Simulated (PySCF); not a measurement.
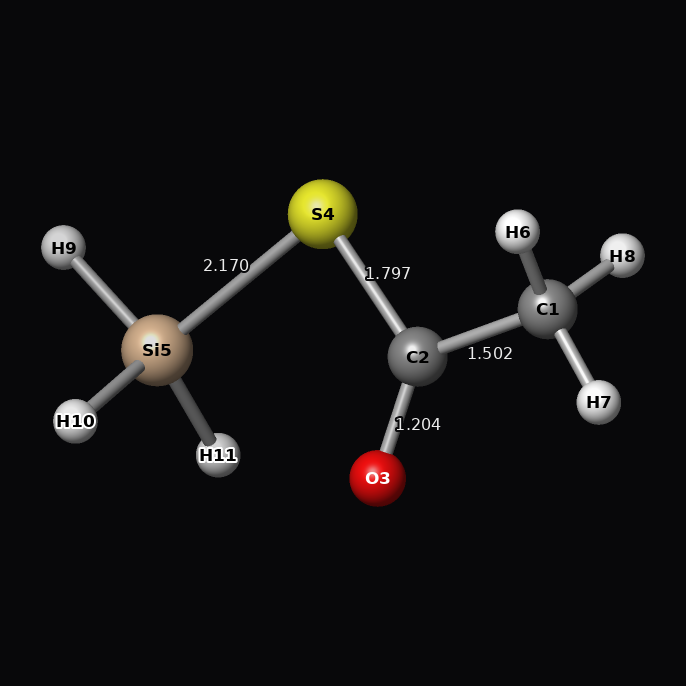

Bond lengths are marked in Å; every bond is drawn as one stick. The computed structure is the end point of a PBE0-D3(BJ)/def2-SVP optimisation. No frequency run is at hand to confirm it as a minimum.

**Assign a bond order to each marked bond.**

C1–C2 single; C2–O3 double; C2–S4 single; S4–Si5 single.

**Write the SMILES.**

CC(=O)S[SiH3]

Time and hardware: the PBE0-D3(BJ)/def2-SVP geometry optimisation behind this took 25 s (wall time) on one thread of Arm Neoverse V2. Shared host.
